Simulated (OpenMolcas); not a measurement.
# AlSiNH8 (SMILES [AlH3-][NH2+][SiH3]), step by step, part 2 of 3

OpenMolcas 26.06.

## 5. The energy along one coordinate at SC-NEVPT2(2,2)/ANO-RCC-VDZP (DKH2, RICD fitting, pt2 variant SC-NEVPT2) (run 4)

The input, step4.input:

```
>>> EXPORT MOLCAS_PRINT=2
>>> COPY $CurrDir/step2.RasOrb $Project.RasOrb
>>> ForEach K in (1, 2, 3, 4, 5, 6, 7, 8, 9)

&GATEWAY
 Coord = $CurrDir/point$K.xyz
 Basis = ANO-RCC-VDZP
 Group = NoSym
 RICD

&SEWARD

&RASSCF
 FileOrb = $Project.RasOrb
 Spin = 1
 Nactel = 2 0 0
 Inactive = 20
 Ras2 = 2
 OrbListing = Nothing

&CASPT2
 SC-NEVPT2
 Frozen = 11
>>> EndDo
```

Started as:

```console
$ export MOLCAS_MEM=1860
$ pymolcas step4.input > step4.log
```

The log of the run:

```text
--- Start Module: gateway ---

                                              &GATEWAY

                       available to each process: 1.9 GB of memory, 1 thread

++    Symmetry information:
      ---------------------

                    Character Table for C1

                             E
                    a        1  x, y, xy, Rz, z, xz, Ry, yz, Rx, I
--

++    Basis set information:
      ----------------------

      Basis set label: AL.ANO-RCC...4S3P1D.

      Electronic valence basis set:
      ------------------
      Associated Effective Charge  13.000000 au
      Associated Actual Charge     13.000000 au
      Nuclear Model: Point charge

      Shell  nPrim  nBasis  Cartesian Spherical Contaminant
         s      17       4        X
         p      12       3        X
         d       5       1                 X

      Basis set label: N.ANO-RCC...3S2P1D.

      Electronic valence basis set:
      ------------------
      Associated Effective Charge   7.000000 au
      Associated Actual Charge      7.000000 au
      Nuclear Model: Point charge

      Shell  nPrim  nBasis  Cartesian Spherical Contaminant
         s      14       3        X
         p       9       2        X
         d       4       1                 X

      Basis set label: SI.ANO-RCC...4S3P1D.

      Electronic valence basis set:
      ------------------
      Associated Effective Charge  14.000000 au
      Associated Actual Charge     14.000000 au
      Nuclear Model: Point charge

      Shell  nPrim  nBasis  Cartesian Spherical Contaminant
         s      17       4        X
         p      12       3        X
         d       5       1                 X

      Basis set label: H.ANO-RCC...2S1P.

      Electronic valence basis set:
      ------------------
      Associated Effective Charge   1.000000 au
      Associated Actual Charge      1.000000 au
      Nuclear Model: Point charge

      Shell  nPrim  nBasis  Cartesian Spherical Contaminant
         s       8       2        X
         p       4       1        X
--

++    Molecular structure info:
      -------------------------

                    ************************************************
                    **** Cartesian Coordinates / bohr, angstrom ****
                    ************************************************

     Center  Label                x              y              z                     x              y              z
        1      AL1             -1.554683       2.169007      -1.192451             -0.822703       1.147789      -0.631018
        2      N2               0.092780       0.151535       1.724341              0.049097       0.080189       0.912482
        3      SI3              1.802037      -2.479341       0.450477              0.953597      -1.312011       0.238382
[... 7 lines of this table left out ...]
       11      H11             -0.085232      -4.272125      -0.548622             -0.045103      -2.260711      -0.290318

                    ***************************************
                    *    InterNuclear Distances / bohr    *
                    ***************************************

               1 AL1           2 N2            3 SI3           4 H4            5 H5            6 H6
    1 AL1      0.000000
    2 N2       3.910499        0.000000
    3 SI3      5.964388        3.386119        0.000000
    4 H4       3.039993        5.241187        5.474565        0.000000
[... 6 lines of this table left out ...]
   11 H11      6.637920        4.976627        2.788199        5.276510        8.854104        8.091781

               7 H7            8 H8            9 H9           10 H10          11 H11
    7 H7       0.000000
    8 H8       3.084533        0.000000
    9 H9       5.293202        5.474807        0.000000
   10 H10      5.563400        6.637947        4.361115        0.000000
   11 H11      6.634542        5.345413        4.361709        4.672948        0.000000

                    *******************************************
                    *    InterNuclear Distances / angstrom    *
                    *******************************************

               1 AL1           2 N2            3 SI3           4 H4            5 H5            6 H6
    1 AL1      0.000000
    2 N2       2.069347        0.000000
    3 SI3      3.156218        1.791857        0.000000
    4 H4       1.608695        2.773517        2.897015        0.000000
[... 6 lines of this table left out ...]
   11 H11      3.512636        2.633517        1.475451        2.792209        4.685390        4.281986

               7 H7            8 H8            9 H9           10 H10          11 H11
    7 H7       0.000000
    8 H8       1.632264        0.000000
    9 H9       2.801042        2.897143        0.000000
   10 H10      2.944024        3.512651        2.307803        0.000000
   11 H11      3.510849        2.828671        2.308117        2.472818        0.000000

                    **************************************
                    *    Valence Bond Angles / degree    *
                    **************************************
                          Atom centers                 Phi
                      7 H7       2 N2       8 H8       106.92
                      9 H9       3 SI3     10 H10      110.05
                      9 H9       3 SI3     11 H11      110.09
                     10 H10      3 SI3     11 H11      113.84
--

            Nuclear Potential Energy            154.91758189 au

--- Stop Module: gateway /rc=_RC_ALL_IS_WELL_ ---
--- Module gateway spent 1 second ---

--- Start Module: seward ---

                                              &SEWARD

[... 124 lines left out ...]
                                         RASSCF iterations: Energy and convergence statistics
[... 22 lines left out ...]
      conf/sym  11     Coeff  Weight
[... 24 lines left out ...]
      Final state energy(ies):
[... 97 lines left out ...]
      Spin density orbitals for root   1 are written to the SPDORB.1 file
[... 93 lines left out ...]
      Reference energy:        -591.0847294531
[... 16 lines left out ...]
      Total energy:            -591.4458889918
[... 300 lines left out ...]
      Convergence after 10 iterations
[... 16 lines left out ...]
      Natural orbitals and occupation numbers for root  1
[... 23 lines left out ...]
::    RASSCF root number  1 Total energy:   -591.09568824
[... 104 lines left out ...]
 ###    WARNING: User changed nr of frozen orbitals.                         ###
[... 84 lines left out ...]
      Total energy:            -591.4563521927
[... 15 lines left out ...]
      Reference weight:           0.88263
[... 304 lines left out ...]
      Note: transformation to natural orbitals
[... 12 lines left out ...]
      *                                                    Final results                                                     *
[... 20 lines left out ...]
      Von Neumann Entropy (Root   1) =  0.10163
[... 149 lines left out ...]
      Imaginary shift                            0.00
[... 40 lines left out ...]
      Reference weight:           0.88225
[... 27 lines left out ...]
::    SC-NEVPT2 Root  1     Total energy:   -591.45135821
[... 293 lines left out ...]
      printout of CI-coefficients larger than  0.05 for root  1
[... 12 lines left out ...]
++    Final optimization conditions:
[... 46 lines left out ...]
      Dipole Moment (debye):
[... 138 lines left out ...]
 Compute H0 matrices for state    1
[... 29 lines left out ...]
  FINAL SC-NEVPT2 RESULT:
[... 224 lines left out ...]
      Nuclear repulsion energy =  152.07693165
[... 90 lines left out ...]
      energy=    -591.038426
[... 15 lines left out ...]
      RASSCF energy for state  1                   -591.03842605
[... 104 lines left out ...]
      Natural orbitals for root   1 are written to the RASORB.1 file
[... 92 lines left out ...]
  FINAL PC-NEVPT2 RESULT:
[... 15 lines left out ...]
      Reference energy:        -591.0384260486
[... 291 lines left out ...]
                                         RASSCF iterations: Energy and convergence statistics
[... 22 lines left out ...]
      conf/sym  11     Coeff  Weight
[... 24 lines left out ...]
      Final state energy(ies):
[... 95 lines left out ...]
      Spin density orbitals for root   1 are written to the SPDORB.1 file
[... 93 lines left out ...]
      Reference energy:        -591.0029292232
[... 16 lines left out ...]
      Total energy:            -591.3603874232
[... 298 lines left out ...]
      Convergence after 10 iterations
[... 16 lines left out ...]
      Natural orbitals and occupation numbers for root  1
[... 23 lines left out ...]
::    RASSCF root number  1 Total energy:   -590.97572284
[... 104 lines left out ...]
 ###    WARNING: User changed nr of frozen orbitals.                         ###
[... 84 lines left out ...]
      Total energy:            -591.3322059387
[... 15 lines left out ...]
      Reference weight:           0.88085
[... 304 lines left out ...]
      Note: transformation to natural orbitals
[... 12 lines left out ...]
      *                                                    Final results                                                     *
[... 20 lines left out ...]
      Von Neumann Entropy (Root   1) =  0.91238
[... 149 lines left out ...]
      Imaginary shift                            0.00
[... 40 lines left out ...]
      Reference weight:           0.88099
[... 27 lines left out ...]
::    SC-NEVPT2 Root  1     Total energy:   -591.31634583
[... 293 lines left out ...]
      printout of CI-coefficients larger than  0.05 for root  1
[... 12 lines left out ...]
++    Final optimization conditions:
[... 46 lines left out ...]
      Dipole Moment (debye):
[... 11 lines left out ...]
      LoProp population analysis for root number:  1
      -----------------------------------------------

++    LoProp analysis:
      ----------------

++    Static properties:
      ------------------

      LoProp Charges per center

                   AL1      N2       SI3      H4       H5       H6       H7       H8       H9       H10
      Nuclear     13.0000   7.0000  14.0000   1.0000   1.0000   1.0000   1.0000   1.0000   1.0000   1.0000
      Electronic -12.6601  -7.6235 -13.4027  -1.2157  -1.2045  -1.2020  -0.7466  -0.7471  -1.0018  -1.0970

      Total        0.3399  -0.6235   0.5973  -0.2157  -0.2045  -0.2020   0.2534   0.2529  -0.0018  -0.0970

                   H11
      Nuclear      1.0000
      Electronic  -1.0990

      Total       -0.0990
--

      Natural Bond Order analysis for root number:  1

++    Natural Bond Order analysis
      ---------------------------
      Based on LoProp computed density
      -------------------------------------------------------------------------------------
      Atom A       Atom B       Bond Order
      -------------------------------------------------------------------------------------
      NBO located      1.011 non-bonded electrons on atom AL1
      NBO located      0.999 non-bonded electrons on atom AL1
      NBO located      1.000 non-bonded electrons on atom AL1
      NBO located      1.000 non-bonded electrons on atom AL1
      NBO located      1.000 non-bonded electrons on atom AL1
      NBO located      0.999 non-bonded electrons on atom N2
      NBO located      0.936 non-bonded electrons on atom N2
      NBO located      1.001 non-bonded electrons on atom SI3
      NBO located      0.998 non-bonded electrons on atom SI3
      NBO located      0.999 non-bonded electrons on atom SI3
      NBO located      1.000 non-bonded electrons on atom SI3
      NBO located      1.000 non-bonded electrons on atom SI3
      The remaining   12.211 electrons are to be considered as diffuse
--

--

      Average orbitals are written to the RASORB file
      Natural orbitals for root   1 are written to the RASORB.1 file
      Spin density orbitals for root   1 are written to the SPDORB.1 file

--- Stop Module: rasscf /rc=_RC_ALL_IS_WELL_ ---
--- Module rasscf spent 2 seconds ---

--- Start Module: caspt2 ---

                                              &CASPT2

                       available to each process: 1.9 GB of memory, 1 thread

 ###############################################################################
 ###    WARNING: User changed nr of frozen orbitals.                         ###
 ###############################################################################

++    Wave function specifications:
      -----------------------------

      Number of closed shell electrons          18
      Number of electrons in active shells       2
      Max number of holes in RAS1 space          0
      Max number of electrons in RAS3 space      0
      Number of inactive orbitals                9
      Number of active orbitals                  2
      Number of secondary orbitals              68
      Spin quantum number                      0.0
      State symmetry                             1
      Number of CSFs                             3
      Number of CASSCF root(s) available         1
      NEVPT2 state passed to geometry opt.       1
      A file JOBMIX will be created
      This is a CASSCF or RASSCF reference function
--

++    Orbital specifications:
      -----------------------

      Symmetry species                           1
                                                 a
      Frozen orbitals                           11
      Inactive orbitals                          9
      Active orbitals                            2
      Secondary orbitals                        68
      Deleted orbitals                           0
      Number of basis functions                 90
--

++    NEVPT2 specifications:
      ----------------------

      Type of calculation                        SS-NEVPT2
      Internal contraction for energies          partially and strongly contracted
                                                 (PC-NEVPT2 and SC-NEVPT2)
      Denominator threshold for SC-NEVPT2        1.00E-09
      Fock operator                              state-specific
      0th-order Hamiltonian                      DYALL
      IPEA shift                                 0.00
      Real shift                                 0.00
      Imaginary shift                            0.00
      The input orbitals will be transformed to quasi-canonical
--

--------------------------------------------------------------------------------
 Estimated memory requirements:
  POLY3 :                   250070
  RHS:                      486104
  SIGMA :                   461140
  PRPCTL:                        0
 Available workspace:    232485298

++ NEVPT2 computation for group   1

********************************************************************************
 Multi-State initialization phase begins for group   1
--------------------------------------------------------------------------------
********************************************************************************
 Compute H0 matrices for state    1
--------------------------------------------------------------------------------
--------------------------------------------------------------------------------
 H0 matrices have been computed.

********************************************************************************
  NEVPT2 EQUATION SOLUTION
--------------------------------------------------------------------------------

  Total nr of NEVPT2 parameters:
   Before reduction:      296825
   After  reduction:      286819

 Variance of |WF0>:       1.1255458235
-----------------------------------------------------------------------------------------------------------------------------

  FINAL PC-NEVPT2 RESULT:

      Reference energy:        -590.9563497951
      E2 (Non-variational):      -0.3551067644
      E2 (Variational):          -0.3551067644
      Total energy:            -591.3114565595
      Residual norm:              0.0000000000
      Reference weight:           0.88116

      Contributions to the PC-NEVPT2 correlation energy
      Active & Virtual Only:         -0.0000520402
      One Inactive Excited:          -0.0197408825
      Two Inactive Excited:          -0.3353138417

  FINAL SC-NEVPT2 RESULT:

      Reference energy:        -590.9563497951
      E2 (Non-variational):      -0.3551002899
      E2 (Variational):          -0.3551002899
      Total energy:            -591.3114500850
      Residual norm:              0.0000000000
      Reference weight:           0.88118

      Contributions to the SC-NEVPT2 correlation energy
      Active & Virtual only:         -0.0000520959
      One Inactive Excited:          -0.0197345183
      Two Inactive Excited:          -0.3353136756

   (Skip denominator check etc. with SC-NEVPT2 wavefunction)

   (Skipping property calculation,
    use PROP keyword to activate)
--

  Total SC-NEVPT2 energies:
::    SC-NEVPT2 Root  1     Total energy:   -591.31145009

  A NEW JOBIPH FILE NAMED 'JOBMIX' IS PREPARED.
********************************************************************************
--- Stop Module: caspt2 /rc=_RC_ALL_IS_WELL_ ---

>>> END FOREACH

.##################.
.# Happy landing! #.
.##################.

    Timing: Wall=66.29 User=61.46 System=4.71
```

It took 67 s on 1 thread of Intel Xeon Platinum 8375C at 2.90GHz (Ice Lake), shared host; peak memory 0.085 GiB.

The scan, from its lowest point:

```csv
H9–Si3 (Å),energy (kJ/mol)
1.339,27.4
1.487,0.0
1.636,13.1
1.859,67.3
2.157,156.0
2.529,251.9
2.975,326.0
3.570,367.6
4.462,380.4
```

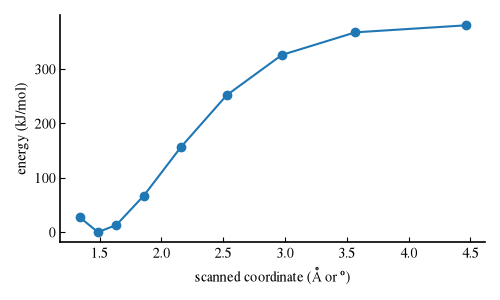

Energy along the scan.

(Part 2 of 3 ends here.)
